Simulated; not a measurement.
**Geometry relaxation, with input and output: WS$_{2}$**

WS$_{2}$ (6 atoms in the cell), computed with DFT PBE, scalar-relativistic, plane waves, PAW, no spin polarisation.

The structure was made by a generator, so it may or may not be a known phase. Figures and captions count atoms from 1; the log counts them from 0 in places.

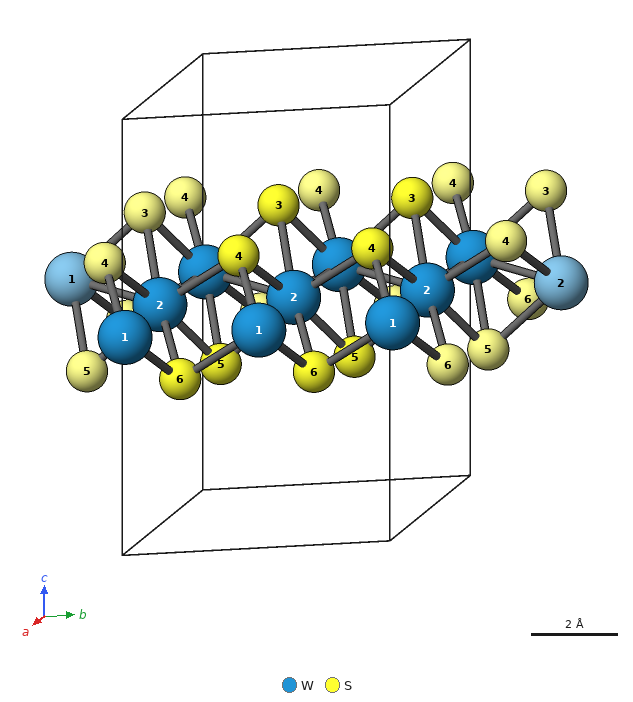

**Figure 1.** The input geometry (ball-and-stick view of the 1 × 2 repeat of the cell, with the vacuum cut short, seen slightly off an axis; neighbours outside the cell are drawn fainter; atoms are numbered from 1 in the order of the input). Near neighbours in the crystal (not all of them lie inside the picture): W has 6 S at 2.40 to 2.52 Å and 2 W at 2.78 Å; S has 3 W at 2.40 to 2.52 Å.

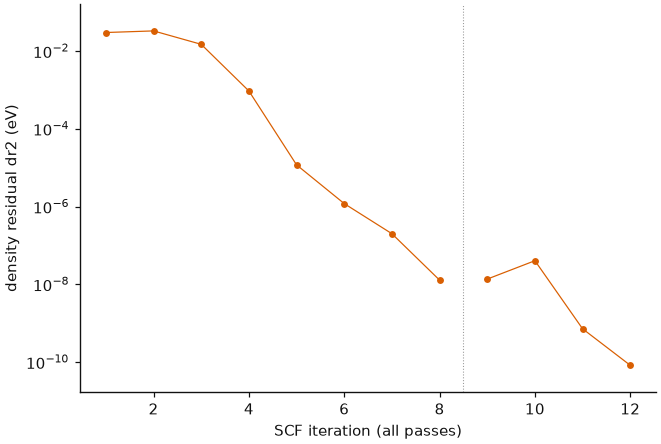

**Figure 2.** Convergence of the self-consistent field: density residual dr2 against the SCF iteration. The dotted lines part the SCF passes of the relaxation: geometry steps, rejected trials and re-solves on a re-selected basis. The passes take 8 and 4 iterations.

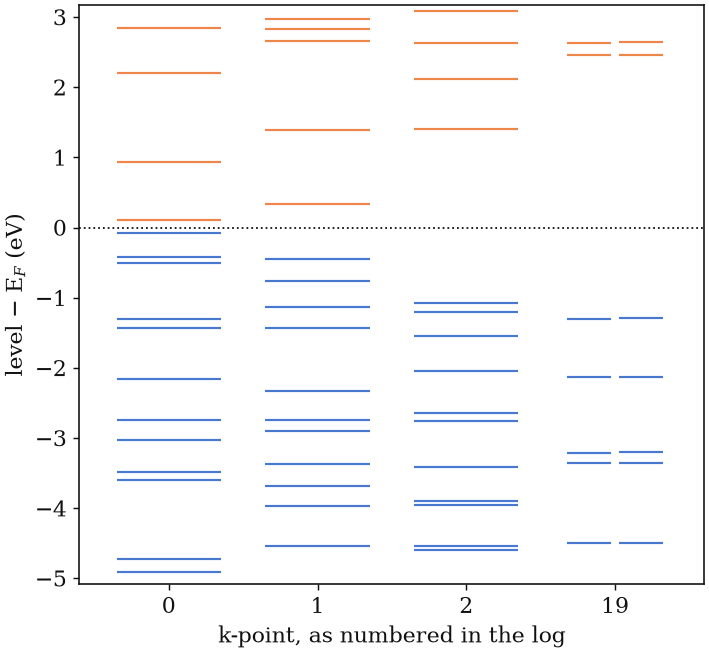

**Figure 3.** Kohn–Sham levels near the Fermi level (dotted) at the few k-points that the log prints; levels within 0.02 eV of each other stand side by side. Among these points the highest filled and lowest empty levels are 0.19 eV apart, which is the gap on the mesh.

The input and output of the run follow.

### The input
```yaml
crystal:
  lattice:
    - [6.5483144289, 0.0864371449, 0.0]
    - [-1.599236399, 2.7706998692, 0.0]
    - [0.0, 0.0, 30.574509676]
  atoms:
    - { symbol: W, position: [0.0517413674, 0.0514092691, 0.28035605] }
    - { symbol: W, position: [0.448320666, 0.9486155303, 0.2756622218] }
    - { symbol: S, position: [0.1648196314, 0.6647364522, 0.3351565922] }
    - { symbol: S, position: [0.6697982845, 0.669795338, 0.3214777602] }
    - { symbol: S, position: [0.3351394481, 0.3352347025, 0.2208598946] }
    - { symbol: S, position: [0.8301806025, 0.3302087081, 0.2345436675] }
  periodic: [true, true, false]
basis:
  ecutwfc: 420
kpoints:
  mp_grid: { grid: [6, 6, 1] }
hamiltonian:
  xc: pbe
scf:
  occupations: { method: gaussian, width: 0.1 }
  lower_state_search: "off"
output:
  forces: true
  stress: true
  eigenvalues: true
relax:
  adjacent_minimum: "off"
  f_tol: 0.04
  max_steps: 70
  cell: { stress_2d_tol: 0.16 }
```

Command:
```bash
dft run input.yaml --threads 1 --pin off --max-ram 2048MiB --backend cpu --events-out ev --progress --plain --runs-dir out
```

### The program's output
```
Engine: dft, x86_64-unknown-linux-gnu
Pseudopotentials: kind: paw
Pseudopotential: W, paw, valence charge 14, recommended cutoff 420 eV (normal), W.paw
Pseudopotential: S, paw, valence charge 6, recommended cutoff 420 eV (normal), S.paw
Functional definition: PBE
  parameter kappa = 0.804
  parameter beta = 0.06672455060314922
  exchange = pbe_x(kappa = kappa, mu = beta*pi^2/3)
  correlation = pbe_c(beta = beta)
Crystal: 6 atoms, lattice volume = 558.952 Å³
Basis set: ecut = 420 eV, 10971 PW (Γ), exchange–correlation on 90×48×432 points (8 copies of the dense FFT grid, shifted against one another)
Bands: 32, of which v1, the nominal top of the filled ones, is band 26 counted from 1 (25 counted from 0)
Symmetry: 1 space group operations
Space group: P1 (ITA 1), of the structure as read, at distance tolerance 8.2e-5 Å
k-points: 20 of 36 (time reversal used)
Non-local potential: W, projectors of the file, l = 0: 3, l = 1: 2, l = 2: 2, l = 3: 1
Non-local potential: S, projectors of the file, l = 0: 2, l = 1: 2, l = 2: 2
PAW form: soft (Blöchl's): semilocal exchange-correlation on the pseudo side does not see the compensation charge
PAW one-centre angular grid: W, 590 points (default); XC on 64 Gauss nodes
PAW one-centre angular grid: S, 110 points (default); XC on 64 Gauss nodes
Initial density: superposition of atomic densities (neutral atoms: chi_scale 0, normalization atom), corrected by the library's trained network
Initial wavefunctions: pseudopotential atomic-orbital guess
Functional: x = pbe(κ = 0.804, μ = 0.2195149727645171), c = pbe(β = 0.06672455060314922)
SCF iter   1: F=—  HF=-24381.827493 eV  |F-HF|=—  |Δ(HF+E_count)|=         —  Δρ=2.81e-3  dr2=3.00e-2  ethr=1.77e-3  ⟨swp⟩=12.5  Hψ=4771  notcnv=0
preconditioner: auto → LDOS  [insulator: Δε(μ)=0.189 eV  Ē_g=7.948 eV  σ=0.100 eV  W_gap=0.81  n_scr=46 (ndim 8)  ℏωp=9.4 eV  f_vac=0.771  D(μ)=0.36/eV (n_scr^D=2)  ε∞_Penn≈2.4  β→1.0]
SCF iter   2: F=—  HF=-24381.840281 eV  |F-HF|=—  |Δ(HF+E_count)|=   1.28e-2  Δρ=1.18e-3  dr2=3.30e-2  ethr=5.76e-5  ⟨swp⟩=3.4  Hψ=1822  notcnv=0  defer=24
SCF iter   3: F=—  HF=-24381.835512 eV  |F-HF|=—  |Δ(HF+E_count)|=   4.77e-3  Δρ=7.80e-4  dr2=1.49e-2  ethr=5.76e-5  ⟨swp⟩=2.9  Hψ=1202  notcnv=0  defer=24
SCF iter   4: F=—  HF=-24381.833295 eV  |F-HF|=—  |Δ(HF+E_count)|=   2.22e-3  Δρ=2.01e-4  dr2=9.40e-4  ethr=2.87e-5  ⟨swp⟩=2.5  Hψ=944  notcnv=0  defer=24
SCF iter   5: F=—  HF=-24381.833188 eV  |F-HF|=—  |Δ(HF+E_count)|=   1.06e-4  Δρ=4.12e-5  dr2=1.18e-5  ethr=1.81e-6  ⟨swp⟩=3.5  Hψ=1379  notcnv=0  defer=24
SCF iter   6: F=—  HF=-24381.833146 eV  |F-HF|=—  |Δ(HF+E_count)|=   4.24e-5  Δρ=1.29e-5  dr2=1.19e-6  ethr=2.26e-8  ⟨swp⟩=3.5  Hψ=1606  notcnv=0  defer=11
SCF iter   7: F=—  HF=-24381.833146 eV  |F-HF|=—  |Δ(HF+E_count)|=   4.46e-8  Δρ=3.80e-6  dr2=2.00e-7  ethr=2.28e-9  ⟨swp⟩=3.6  Hψ=1494  notcnv=0  defer=11
SCF iter   8: F=-24381.833146 eV  HF=-24381.833146 eV  |F-HF|=9.07e-9  |Δ(HF+E_count)|=   3.01e-8  Δρ=1.15e-6  dr2=1.28e-8  ethr=1.92e-10  ⟨swp⟩=17.9  Hψ=4507  notcnv=0
SCF 1 converged in 8 iterations: F = -24381.833146 eV  dr2 = 1.28e-8
  greatest PAW one-centre occupation: 1.000 electrons in one spin orbital (limit 2), on the W atom at site 0 (counted from 0), in its partial waves of l = 0
relax step   1: F+E_penalty+E_count = -24381.83314595 eV  Δ(F+E_penalty+E_count) = +0.000e0 eV  max|allowed force component| = 1.837e-2 eV/Å  Δτ_max = 0.0000 Å  P = +0.029 N/m  Ω = 558.952 Å³  fix = [c, alpha, beta]  reactions: c +0.000 N/m; alpha +0.000, beta +0.000 N/m/rad  (8 SCF iters, dr2 threshold 1.00e-7 eV, accepted)
Initial density: handed on by an earlier stage of this run
Initial wavefunctions: pseudopotential atomic-orbital guess (no wavefunctions were taken with the density)
iter 1 solved again at ethr=1.31e-7 eV; its pass at ethr=3.10e-3 eV (dr2=6.83e-5 eV) is discarded
SCF iter   1: F=—  HF=-24381.833189 eV  |F-HF|=—  |Δ(HF+E_count)|=         —  Δρ=1.27e-6  dr2=1.36e-8  ethr=1.31e-7  ⟨swp⟩=7.0  Hψ=8366  notcnv=0
eigensolver tolerance schedule: the retry pair's looser diagonalisation over-reported the residual by 5036.15 of it (diagonalisation noise at 0.27 of the residual, at the tolerance the schedule requests for it); recorded, not acted on — ethr = c·dr2/N_el stays at c = 1.0e-1
preconditioner: auto → LDOS  [insulator: Δε(μ)=0.187 eV  Ē_g=7.948 eV  σ=0.100 eV  W_gap=0.80  n_scr=46 (ndim 8)  ℏωp=9.4 eV  f_vac=0.771  D(μ)=0.39/eV (n_scr^D=2)  ε∞_Penn≈2.4  β→1.0]
SCF iter   2: F=—  HF=-24381.833146 eV  |F-HF|=—  |Δ(HF+E_count)|=   4.27e-5  Δρ=1.54e-6  dr2=4.04e-8  ethr=2.61e-11  ⟨swp⟩=6.5  Hψ=2777  notcnv=0
SCF iter   3: F=—  HF=-24381.833146 eV  |F-HF|=—  |Δ(HF+E_count)|=   4.36e-9  Δρ=3.70e-7  dr2=7.15e-10  ethr=2.61e-11  ⟨swp⟩=3.5  Hψ=1575  notcnv=0
SCF iter   4: F=-24381.833146 eV  HF=-24381.833146 eV  |F-HF|=1.35e-10  |Δ(HF+E_count)|=  1.89e-10  Δρ=1.30e-7  dr2=8.23e-11  ethr=1.00e-12  ⟨swp⟩=13.8  Hψ=4277  notcnv=0
SCF 2 converged in 4 iterations: F = -24381.833146 eV  dr2 = 8.23e-11
relax step   2: F+E_penalty+E_count = -24381.83314596 eV  Δ(F+E_penalty+E_count) = -6.978e-9 eV  max|allowed force component| = 1.838e-2 eV/Å  Δτ_max = 0.0000 Å  P = +0.029 N/m  Ω = 558.952 Å³  fix = [c, alpha, beta]  reactions: c +0.000 N/m; alpha +0.000, beta +0.000 N/m/rad  stress off target by 6.15e-2 N/m on what of the cell is left free  SCF on the basis re-selected at this cell (its energy is not comparable with the rows above)  (4 SCF iters)
basis re-selected at this cell: Δ(F+E_penalty+E_count) = -6.978e-9 eV, ΔP = -0.000 N/m vs the last step (what re-selecting the basis moved, of the pressure what is left beyond the Pulay correction that the steps carried, after the strain that the cell walked since its last selection, with what the two solves' SCF thresholds leave and, on support functions, any second-order correction that the steps lacked; it is no measure of the basis error at this ecutwfc). This SCF's stress stands 6.15e-2 N/m from its target on what of the cell is left free (relax.cell.stress_2d_tol is 1.60e-1 N/m) and its largest allowed force component is 1.84e-2 eV/Å (relax.f_tol is 4.00e-2 eV/Å): within both
SCF converged after 4 iterations
Free energy (F): -24381.833146 eV
Harris-Foulkes:  -24381.833146 eV  (|F-HF|=1.35e-10)
Internal energy: -24381.831220 eV  (E = F + TS)
E sigma→0 (E₀):  -24381.832183 eV
Entropy (-TS):   -0.001925 eV (-0.321 meV/atom)
Fermi energy:    -5.608082 eV
--- Per-component energies (eV) ---
  E_band       = -1245.619305
  E_kinetic    = 1327.904736
  E_local      = -86553.626534  (includes V_loc(G=0)·N_el)
  E_nonlocal   = 114.864437
  E_hartree    = 42481.076764
  E_xc         = -922.029013
  E_vxc        = -826.937398  (∫ρ·V_xc dr)
  E_paw        = -19526.096577  (= ΣΔE_a)
  E_vpaw       = -269.976815  (= ΣTr[D̂ρ^β])
  E_aug_tail   = -0.000113  (compensation charges beyond the density's cutoff)
  E_ewald      = 38696.075079
  E_smearing   = -0.001925  (= −TS)
  E_closure    = -0.000000  (closes the sum)
  Σ components = -24381.833146   (vs F -24381.833146, Δ=0.00e0)
--- Forces (eV/Å), atoms counted from 1 ---
  atom   1  W     -0.01838476     0.00339661    -0.00934678
  atom   2  W      0.01471344    -0.00388076     0.00942984
  atom   3  S      0.00944620     0.00318320     0.00215581
  atom   4  S     -0.00642824    -0.00543925     0.00192518
  atom   5  S     -0.00763182    -0.00294671    -0.00167121
  atom   6  S      0.00828419     0.00568619    -0.00249349
  max |Σ_I F_I| component: 9.93e-7 eV/Å
--- 2D stress c σ (N/m, compression-positive) ---
        0.055085       0.019231       0.000000
        0.019231       0.003774       0.000000
        0.000000       0.000000       0.000000
  P = ½ c Tr σ = 0.0294 N/m
--- Band table (eV; the first three rows and the last of 20) ---
  k-point 0: bands = ["-79.8136", "-79.7622", "-44.3212", "-44.1542", "-44.0851", "-43.9464", "-43.9286", "-43.7393", "-20.2362", "-18.9004", "-18.2323", "-18.0626", "-12.2331", "-11.6789", "-10.5187", "-10.3343", "-9.2045", "-9.0962", "-8.6396", "-8.3458", "-7.7620", "-7.0376", "-6.9061", "-6.1153", "-6.0272", "-5.6873", "-5.5004", "-4.6685", "-3.4055", "-2.7685", "-1.9618", "-1.8167"]
  k-point 1: bands = ["-79.8081", "-79.7638", "-44.3110", "-44.2210", "-44.0696", "-43.9944", "-43.9160", "-43.7486", "-19.7961", "-18.7695", "-18.2223", "-18.0450", "-11.7281", "-11.1005", "-10.8864", "-10.1441", "-9.5787", "-9.2870", "-8.9769", "-8.5111", "-8.3531", "-7.9372", "-7.0470", "-6.7461", "-6.3720", "-6.0610", "-5.2674", "-4.2188", "-2.9473", "-2.7730", "-2.6377", "-2.0765"]
  k-point 2: bands = ["-79.7946", "-79.7694", "-44.3491", "-44.3398", "-44.0395", "-44.0227", "-43.8925", "-43.7837", "-18.8318", "-18.4977", "-18.2759", "-17.8038", "-11.6930", "-11.1398", "-10.7354", "-10.2111", "-10.1542", "-9.5616", "-9.5131", "-9.0223", "-8.3693", "-8.2478", "-7.6535", "-7.1613", "-6.8142", "-6.6795", "-4.2053", "-3.4948", "-2.9841", "-2.5161", "-2.3530", "-1.5794"]
  k-point 19: bands = ["-79.7802", "-79.7799", "-44.3823", "-44.3820", "-44.0231", "-44.0226", "-43.8510", "-43.8494", "-18.3696", "-18.3691", "-17.9141", "-17.9136", "-11.3715", "-11.3704", "-10.7516", "-10.7496", "-10.1104", "-10.1095", "-8.9691", "-8.9672", "-8.8169", "-8.8134", "-7.7444", "-7.7442", "-6.9087", "-6.9038", "-3.1495", "-3.1487", "-2.9732", "-2.9682", "-2.3909", "-2.3883"]
--- Relaxed structure (1 steps of the walk, 1 accepted, 1 SCFs on fresh bases) ---
  F+E_penalty+E_count = -24381.83314596 eV   max|allowed force component| = 1.838e-2 eV/Å   (the final SCF, on the basis selected at the relaxed cell)
  cell:  # Å, volume = 558.9524 Å³
    - [6.5483144289, 0.0864371449, 0.0]
    - [-1.599236399, 2.7706998692, 0.0]
    - [0.0, 0.0, 30.574509676]
  atoms:
    - { symbol: W, position: [0.0517413674, 0.0514092691, 0.2803560500000001] }
    - { symbol: W, position: [0.44832066600000003, 0.9486155303, 0.2756622218] }
    - { symbol: S, position: [0.16481963140000003, 0.6647364522, 0.33515659220000005] }
    - { symbol: S, position: [0.6697982845000001, 0.669795338, 0.3214777602000001] }
    - { symbol: S, position: [0.33513944810000007, 0.33523470250000004, 0.22085989460000002] }
    - { symbol: S, position: [0.8301806025000001, 0.3302087081, 0.23454366750000002] }
```

### Trajectory as extended XYZ (Å, eV, eV/Å), 2 frames, from step=1 to step=2
```
6
Lattice="6.5483 0.0864 0.0000 -1.5992 2.7707 0.0000 0.0000 0.0000 30.5745" Properties=species:S:1:pos:R:3:forces:R:3 step=1 energy=-24381.83315
W     0.2566    0.1469    8.5717   -0.0184   0.0034  -0.0094
W     1.4187    2.6671    8.4282    0.0147  -0.0039   0.0094
S     0.0162    1.8560   10.2472    0.0095   0.0032   0.0022
S     3.3149    1.9137    9.8290   -0.0065  -0.0055   0.0019
S     1.6585    0.9578    6.7527   -0.0076  -0.0030  -0.0017
S     4.9082    0.9867    7.1711    0.0083   0.0057  -0.0025
6
Lattice="6.5483 0.0864 0.0000 -1.5992 2.7707 0.0000 0.0000 0.0000 30.5745" Properties=species:S:1:pos:R:3:forces:R:3 step=2 energy=-24381.83315
W     0.2566    0.1469    8.5717   -0.0184   0.0034  -0.0093
W     1.4187    2.6671    8.4282    0.0147  -0.0039   0.0094
S     0.0162    1.8560   10.2472    0.0094   0.0032   0.0022
S     3.3149    1.9137    9.8290   -0.0064  -0.0054   0.0019
S     1.6585    0.9578    6.7527   -0.0076  -0.0029  -0.0017
S     4.9082    0.9867    7.1711    0.0083   0.0057  -0.0025
```

### Results in brief

```tsv
quantity	value
outcome	converged
electrons treated	52
free energy	−24381.8331 eV
Fermi energy	−5.608 eV
gap on the k-point mesh	0.19 eV
final volume	558.95 Å³
largest force (length of the vector) at the end	0.021 eV/Å
hardware	1 thread of AMD EPYC (Zen 5), 192 GiB of memory available, shared host
wall time	36 s
peak memory	0.78 GiB
```

### Remarks

Spin–orbit coupling is left out, which matters for W.
